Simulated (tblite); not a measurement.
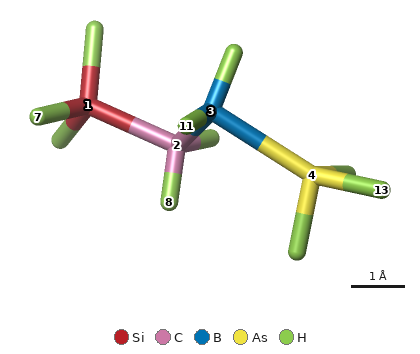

**Figure 1.** The input geometry (stick view, seen at a tilt; atoms are numbered from 1 in the order of the input). Bond lengths as drawn: As–B 2.28 Å, As–H 1.49 to 1.51 Å, B–C 1.59 Å, B–H 1.18 Å, C–H 1.10 Å, C–Si 1.90 Å and H–Si 1.47 Å.

**Molecular dynamics of CH10AsBSi (part 1 of 3)**

The run: molecular dynamics of CH10AsBSi, SMILES [SiH3]C[BH2-][AsH3+]. Method and program: GFN2-xTB Langevin dynamics, gas phase (tblite 0.8.0).

### Input
```
{"job": {"kind": "md", "xc": "GFN2-xTB", "basis": "xTB", "temperature": 600, "steps": 2000, "every": 50}, "charge": 0, "multiplicity": 1}
Si     2.375445    -0.339734    -0.311782
C      0.508786    -0.001437    -0.394568
B     -0.258173    -0.594171     0.871095
As    -2.357538     0.065156     0.282342
H      3.003443     0.237025    -1.509653
H      2.635549    -1.781290    -0.287688
H      2.958544     0.286407     0.877456
H      0.380147     1.083935    -0.477855
H      0.143030    -0.433774    -1.333141
H     -0.399128    -1.767246     0.930113
H     -0.128338    -0.035236     1.905667
H     -2.377010     1.506337    -0.089279
H     -3.822499     0.094377     0.636178
H     -2.662934    -0.325800    -1.121051
```

The first line tells a small driver script what to run in tblite; the rest is the geometry in Å.

Launched with:
```bash
OMP_NUM_THREADS=1 python <driver script> task.json out
```

### What the program printed
```
t/fs     T/K      E/eV
    0.0   464.8   -341.23942
   25.0   363.4   -340.49493
   50.0   346.0   -340.42833
   75.0   593.7   -340.41416
  100.0   791.4   -340.16719
  125.0   494.7   -339.75972
  150.0   680.5   -339.13768
  175.0   869.5   -339.79029
  200.0  1063.2   -339.44099
  225.0  1058.4   -339.25106
  250.0  1029.7   -339.82768
  275.0   900.6   -339.48555
  300.0  1023.3   -339.80152
  325.0  1196.2   -340.18232
  350.0   928.2   -339.55414
  375.0   689.3   -339.26042
  400.0  1081.1   -339.60690
  425.0   850.0   -339.72683
  450.0   726.5   -339.63397
  475.0   873.0   -339.50087
  500.0   959.4   -339.89932
  525.0   921.8   -339.69345
  550.0   861.2   -339.86504
  575.0   838.8   -339.95950
  600.0   700.6   -340.14067
  625.0   569.2   -340.05026
  650.0   858.0   -340.21545
  675.0   513.9   -339.68838
  700.0   651.3   -339.98900
  725.0   819.2   -339.95974
  750.0   893.8   -340.00093
  775.0   922.0   -340.40576
  800.0   858.2   -340.16076
  825.0  1013.5   -339.95879
  850.0  1142.4   -339.95706
  875.0   941.2   -339.43610
  900.0   781.0   -338.71789
  925.0   890.2   -339.67939
  950.0   881.6   -339.52808
  975.0   857.4   -340.08058
 1000.0   629.0   -339.59035
```

### Trajectory as extended XYZ (Å, eV, eV/Å), 41 frames, from step=0 to step=40
```
14
Properties=species:S:1:pos:R:3:forces:R:3 step=0 time_fs=0.0 energy=-341.23942 temperature=464.8
Si    2.3754   -0.3397   -0.3118    0.0009   0.0006  -0.0011
C     0.5088   -0.0014   -0.3946    0.0037   0.0013  -0.0014
B    -0.2582   -0.5942    0.8711   -0.0041   0.0008  -0.0023
As   -2.3575    0.0652    0.2823   -0.0020   0.0039  -0.0073
H     3.0034    0.2370   -1.5097   -0.0007  -0.0002   0.0008
H     2.6355   -1.7813   -0.2877   -0.0019  -0.0010  -0.0025
H     2.9585    0.2864    0.8775   -0.0012   0.0030  -0.0006
H     0.3801    1.0839   -0.4779    0.0029   0.0015   0.0012
H     0.1430   -0.4338   -1.3331    0.0017  -0.0028   0.0015
H    -0.3991   -1.7672    0.9301    0.0001  -0.0022   0.0027
H    -0.1283   -0.0352    1.9057   -0.0001  -0.0013   0.0011
H    -2.3770    1.5063   -0.0893    0.0006  -0.0027   0.0036
H    -3.8225    0.0944    0.6362   -0.0013   0.0008  -0.0005
H    -2.6629   -0.3258   -1.1211    0.0012  -0.0017   0.0048
14
Properties=species:S:1:pos:R:3:forces:R:3 step=1 time_fs=25.0 energy=-340.49493 temperature=363.4
Si    2.3775   -0.3636   -0.3330    0.3027   0.8995   1.1451
C     0.5130    0.0407   -0.5576   -0.4375  -2.4580  -0.7883
B    -0.2268   -0.5898    0.7227    0.5173   0.9306   0.5700
As   -2.3723    0.0741    0.3441    2.8193   0.2285  -0.9357
H     3.3107    0.2195   -1.3383   -0.4209  -0.1885   0.1485
H     2.4080   -1.8130   -0.2689    0.2522  -0.2334  -0.0460
H     2.9451    0.2368    1.0765   -0.6248  -0.6034  -1.4321
H     0.3956    1.0855   -0.7738   -0.3136   0.3671  -0.0110
H     0.0565   -0.6101   -1.3998    0.9982   1.2897   0.4427
H    -0.4409   -1.7217    0.9014    0.0399  -0.5148  -0.4856
H     0.1584   -0.0937    1.7066   -0.3678   0.3599   0.5929
H    -2.3267    1.4756   -0.1978   -0.3061  -0.1263   0.2071
H    -3.7517   -0.0464    0.4486   -2.2402   0.0032   0.1139
H    -2.3653   -0.4125   -1.1017   -0.2186   0.0459   0.4783
14
Properties=species:S:1:pos:R:3:forces:R:3 step=2 time_fs=50.0 energy=-340.42833 temperature=346.0
Si    2.3346   -0.3709   -0.3627   -0.5548  -3.4759  -2.8604
C     0.5212    0.0207   -0.5942   -1.6074  -2.8931   0.3928
B    -0.1361   -0.5631    0.7698    0.0671   0.1372  -0.2818
As   -2.3530    0.0776    0.3525   -1.0155  -0.2909   0.1788
H     2.9263   -0.3415   -1.7206    0.1419   0.3044   0.3419
H     2.5499   -1.8669    0.0479   -0.1440   1.0377  -0.3226
H     2.7027    0.3119    0.7390    1.2583   1.9491   2.4635
H     0.3749    1.0243   -0.5028   -0.2767   2.9543  -0.4586
H    -0.0675   -0.3953   -1.4843    1.2421   0.5110   0.8497
H    -0.1862   -1.7200    0.8380   -0.3224  -0.4568   0.1080
H    -0.0578    0.0153    1.7976    0.2795   0.0792  -0.0860
H    -2.5930    1.5155    0.0622    0.1364   0.0858  -0.0795
H    -3.9141   -0.1027    0.4915    0.6548   0.0568   0.2512
H    -2.5753   -0.2821   -1.0503    0.1406   0.0013  -0.4970
14
Properties=species:S:1:pos:R:3:forces:R:3 step=3 time_fs=75.0 energy=-340.41416 temperature=593.7
Si    2.3327   -0.3570   -0.3958    2.2785   1.2706  -0.0675
C     0.4961    0.0491   -0.3950   -0.1223  -2.8644  -0.2530
B    -0.3162   -0.5450    0.8814    0.1758  -1.1123  -0.1958
As   -2.3302    0.0569    0.3119   -1.1810  -0.5802   0.3501
H     3.1839   -0.1178   -1.6865   -1.1054  -0.6266   0.4363
H     2.4285   -1.7193    0.1401    0.2188   0.1299  -0.1279
H     3.2829    0.7171    0.2815   -1.1054  -0.8976   0.1299
H     0.3383    1.0631   -0.3534   -0.2629   2.3925  -0.7960
H     0.1769   -0.4846   -1.3593   -0.1449   1.1153   0.9805
H    -0.4245   -1.7554    0.8356    0.0072   0.4200   0.2566
H    -0.1619   -0.0965    1.9757    0.0249   0.0445  -0.3068
H    -2.4571    1.5203    0.2096   -0.0595   0.1769  -0.4678
H    -3.9043   -0.0556    0.7252    1.1143   0.0283  -0.1510
H    -2.6909   -0.3739   -1.0905    0.1620   0.5034   0.2124
14
Properties=species:S:1:pos:R:3:forces:R:3 step=4 time_fs=100.0 energy=-340.16719 temperature=791.4
Si    2.4141   -0.4108   -0.4404   -2.9884   0.6674   2.4261
C     0.4647    0.1025   -0.1843    1.1906  -0.6874  -1.8150
B    -0.4111   -0.5380    0.9960   -0.0379   1.1691   0.1110
As   -2.3315    0.0515    0.2691    0.7028   1.7372  -0.6633
H     2.5223   -0.6178   -1.7840    0.5093  -0.3629  -2.5803
H     2.8617   -1.4921    0.3658    0.1479  -0.9964   0.3265
H     2.9859    0.6803    0.2182    1.0473   1.4310   0.3748
H     0.3561    1.1993   -0.0522    0.3910  -0.4732  -0.4338
H     0.1014   -0.1497   -1.2605   -0.0087   0.3808   1.4666
H    -0.6428   -1.6797    1.1006    0.5306  -0.3524   0.3506
H    -0.3554    0.2577    1.9554   -0.1814  -1.1426  -0.2470
H    -2.3432    1.6248   -0.0689    0.0312  -1.0700   0.6024
H    -3.5518    0.1076    1.0189   -1.0613   0.1685   0.3635
H    -2.9544   -0.0444   -1.0559   -0.2731  -0.4692  -0.2820
14
Properties=species:S:1:pos:R:3:forces:R:3 step=5 time_fs=125.0 energy=-339.75972 temperature=494.7
Si    2.3392   -0.4548   -0.4302    2.2864  -1.9984  -1.4507
C     0.6042    0.0991   -0.1131   -1.1122   1.4123  -0.7830
B    -0.4393   -0.5518    1.0754    1.2691   0.8174  -1.0196
As   -2.3384    0.0861    0.2409   -0.5836  -1.9172   0.2038
H     2.2891   -1.0584   -2.0408    0.1737   0.7476   1.6168
H     2.9377   -1.6346    0.2904   -0.5680   0.3963  -0.1010
H     3.5644    0.4592   -0.3355   -1.0069  -0.1214  -0.1167
H     0.8141    1.2231   -0.0226   -1.0293  -0.9335   0.0162
H     0.1425   -0.0510   -1.1936    0.3182   0.4052   1.9013
H    -0.1573   -1.6702    1.1388   -0.5413  -0.7327   0.1070
H    -0.6227   -0.0159    2.1476    0.1565   0.0984  -0.4942
H    -2.0072    1.4614    0.1382   -0.2859   1.1690  -0.2576
H    -3.3277    0.1812    1.3939    0.0826   0.2301  -0.5622
H    -3.4409   -0.1056   -0.9532    0.8409   0.4269   0.9399
14
Properties=species:S:1:pos:R:3:forces:R:3 step=6 time_fs=150.0 energy=-339.13768 temperature=680.5
Si    2.3204   -0.5436   -0.3952   -2.8101   1.8830   5.3996
C     0.5781    0.2312    0.0962    0.1402   1.9462  -2.6457
B    -0.2518   -0.6460    1.1180   -0.0062   0.4285  -0.6872
As   -2.3261    0.0946    0.1711   -1.9651   2.0277   0.7703
H     2.6559   -0.9330   -1.5999    1.0546  -1.9780  -4.7900
H     2.2251   -1.5871    0.6756    0.7867   0.2095  -0.4976
H     2.9737    0.7509   -0.3134    0.8689   0.1061   0.3269
H     0.8961    1.3816    0.3671   -1.2548  -2.5868  -0.1459
H    -0.1246    0.3989   -0.9015    1.9255  -0.3687   1.6816
H    -0.6035   -1.7665    0.9794    0.5077   0.0304  -0.1815
H    -0.2732   -0.1841    2.1543   -0.2726   0.1380   1.2629
H    -2.6099    1.6763   -0.0102    0.7920  -0.9485  -0.2286
H    -3.4821    0.4036    1.1312    0.3374  -0.5303   0.5471
H    -3.5345   -0.0396   -0.6710   -0.1042  -0.3570  -0.8118
14
Properties=species:S:1:pos:R:3:forces:R:3 step=7 time_fs=175.0 energy=-339.79029 temperature=869.5
Si    2.2869   -0.5955   -0.2567    1.3615  -0.1348  -1.2852
C     0.6940    0.3242    0.2453    0.7705   1.0479  -0.6006
B    -0.1856   -0.7019    1.0796   -0.1988   1.6481   0.7241
As   -2.3589    0.1304    0.1125   -0.3905  -0.7629  -0.8316
H     1.9065   -0.9432   -1.8747    0.7169   0.2643   1.7498
H     2.9005   -1.7801    0.3982   -1.1022  -0.5079  -0.0994
H     3.6880    0.0068    0.0704   -1.0863   0.7059  -0.6470
H     0.9057    1.4206    0.5854   -0.4637  -1.9609  -0.0193
H     0.1121    0.4525   -0.6893    0.6743   0.0572   0.0544
H    -0.1717   -1.8250    0.7690   -0.2423  -0.0702   0.1196
H    -0.5475   -0.2408    2.1311    0.1702  -0.7996  -0.0676
H    -2.7244    1.4300   -0.5069    0.0888   0.1940   0.0269
H    -3.4427    0.2548    1.0860   -0.5913  -0.0230   0.1423
H    -3.2557   -0.5641   -0.9831    0.2929   0.3419   0.7335
14
Properties=species:S:1:pos:R:3:forces:R:3 step=8 time_fs=200.0 energy=-339.44099 temperature=1063.2
Si    2.4331   -0.7346   -0.2277   -1.1055   0.3175   2.6319
C     1.0148    0.4179    0.3447   -1.2458  -4.0948   2.8235
B    -0.2128   -0.4843    1.0948    1.3769   0.4127  -1.3145
As   -2.4663    0.1346    0.0750   -0.1046  -0.6086   0.7813
H     2.2305   -1.3124   -1.4473   -0.4124  -0.8032  -2.8381
H     2.3211   -2.0839    0.5029    0.5841   1.0491   0.1875
H     3.3519    0.3595   -0.3906    1.1239   0.0147   0.0844
H     1.2435    1.1337    1.0504    1.2203   1.4487   1.5122
H     0.6329    0.9282   -0.4215   -1.4445   1.6998  -3.3906
H    -0.4519   -1.4691    0.5642    0.2169  -1.1471  -0.4015
H    -0.3351   -0.5539    2.2406   -0.2348   0.5206   0.4650
H    -2.2641    1.5544   -0.3435   -0.8305   0.0979  -0.0723
H    -3.7774    0.1515    1.0503    0.7090   0.4951  -1.1557
H    -3.1814   -0.3890   -1.2039    0.1471   0.5976   0.6871
14
Properties=species:S:1:pos:R:3:forces:R:3 step=9 time_fs=225.0 energy=-339.25106 temperature=1058.4
Si    2.5776   -0.7883   -0.2231    0.6020   0.5587  -0.7878
C     1.2210    0.3888    0.4881   -0.3481  -2.4369   0.5054
B     0.0334   -0.4816    1.0121   -0.5293  -1.5875  -0.1838
As   -2.5936    0.1450    0.0598   -0.6667   1.3518   0.0995
H     2.2755   -1.8931   -1.3596    0.0073   1.0986   1.3574
H     2.7643   -1.1131    1.2030    0.7815  -0.8998  -0.2958
H     3.8660   -0.1354   -0.8544   -1.1469  -0.3550   0.6271
H     1.4224    0.8853    1.4031    1.4176   0.4381   0.9530
H     0.7065    1.1409    0.0313   -0.8926   2.0858  -2.4060
H    -0.2233   -1.6258    0.7977    0.5351   0.1370  -0.4225
H    -0.7448   -0.1475    1.7773    0.0324   0.8991   1.1808
H    -2.5656    1.6497   -0.3590    0.4280  -0.5404   0.3608
H    -4.0202    0.5002    0.3863   -0.0083  -0.1094   0.8902
H    -3.2925    0.0374   -1.1727   -0.2119  -0.6401  -1.8781
14
Properties=species:S:1:pos:R:3:forces:R:3 step=10 time_fs=250.0 energy=-339.82768 temperature=1029.7
Si    2.6866   -0.8734   -0.2399    1.9138  -1.7998  -1.1269
C     1.4624    0.2833    0.5289   -2.1699   1.4231   1.5239
B     0.1406   -0.3932    1.1131   -0.7330  -1.2363   1.1953
As   -2.7159    0.1815    0.0661   -1.7351  -1.2298  -1.0935
H     2.0906   -2.0015   -1.0046   -0.2659   0.3034   0.3914
H     4.0449   -1.5910    0.0692   -1.1296   0.5938   0.6885
H     3.2653   -0.0442   -1.2578    0.2869   0.6346  -0.6531
H     1.7570    1.0126    1.3229    0.5765  -0.6204  -0.6220
H     1.1764    0.9530   -0.3140   -0.0020  -0.4604   0.3272
H    -0.3675   -1.3943    0.6654    0.5691   0.5782  -0.3130
H    -0.4066   -0.2595    2.2624    1.0491   0.4850  -1.3909
H    -2.2557    1.4977    0.0132    1.0627   1.8514  -0.1767
H    -4.0933    0.8888    0.1892    0.2943  -0.5154   0.0368
H    -2.9614    0.2177   -1.5438    0.2831  -0.0072   1.2129
14
Properties=species:S:1:pos:R:3:forces:R:3 step=11 time_fs=275.0 energy=-339.48555 temperature=900.6
Si    2.8650   -0.9324   -0.4317   -1.4032   2.4641   0.7808
C     1.4908    0.2425    0.6405    3.8476   0.4771  -0.5980
B     0.3586   -0.4603    1.3096   -1.4936   1.6559   1.2880
As   -2.8367    0.2005    0.0760    1.0393   1.3620   0.0804
H     2.1036   -2.0944   -0.5552   -0.4208  -1.4219  -0.6616
H     3.6136   -0.8862    0.7594    1.5494  -0.4931   0.5393
H     3.2235   -0.0185   -1.5491    0.1464  -0.6957   0.2342
H     2.2946    0.8862    1.2589   -2.1806  -0.9052  -1.0126
H     1.2925    0.7717   -0.2800   -0.6834   0.4285   0.2492
H    -0.3521   -1.1432    0.6572    0.1632  -0.1410   0.3053
H    -0.0717    0.1248    2.3736    0.5522  -1.4056  -1.1204
H    -1.9841    1.5993    0.2321   -0.6268  -1.2736   0.0551
H    -4.0405    1.0880   -0.0257   -0.0772  -0.0558  -0.3659
H    -2.4661    0.3022   -1.3963   -0.4126   0.0042   0.2262
14
Properties=species:S:1:pos:R:3:forces:R:3 step=12 time_fs=300.0 energy=-339.80152 temperature=1023.3
Si    2.9452   -0.8888   -0.3970    0.8234  -1.9495  -1.5717
C     1.6787    0.2881    0.4384    1.5878   0.4165  -0.3951
B     0.5943   -0.4583    1.2506    1.4969   1.1515   2.8411
As   -2.9617    0.2028    0.1241   -1.2654  -1.7856   0.0296
H     2.3370   -2.3120   -0.5614    0.4538   1.0736   0.2008
H     4.4461   -1.1983    0.1106   -1.6067   0.5121   0.0370
H     3.3442   -0.4591   -1.8002   -0.4298   0.0263   0.7089
H     2.5798    0.9314    0.8017   -2.3198  -0.0416   0.3680
H     0.9867    0.8333   -0.2451    1.1428  -0.0984  -0.1544
H    -0.0443   -1.1603    0.6314   -0.8917  -0.5371  -0.1611
H     0.5746   -0.2634    2.5315   -0.3031  -0.5536  -1.8786
H    -2.0330    1.2276    0.2071    1.4854   1.8249   0.3492
H    -3.9100    1.1132   -0.5388   -0.3475   0.3357  -0.0006
H    -2.4306   -0.0332   -1.2282    0.1738  -0.3747  -0.3732
```

Time and hardware: the tblite run behind this (14 atoms in its input) took 31 s (wall time) on one thread (processor not recorded).
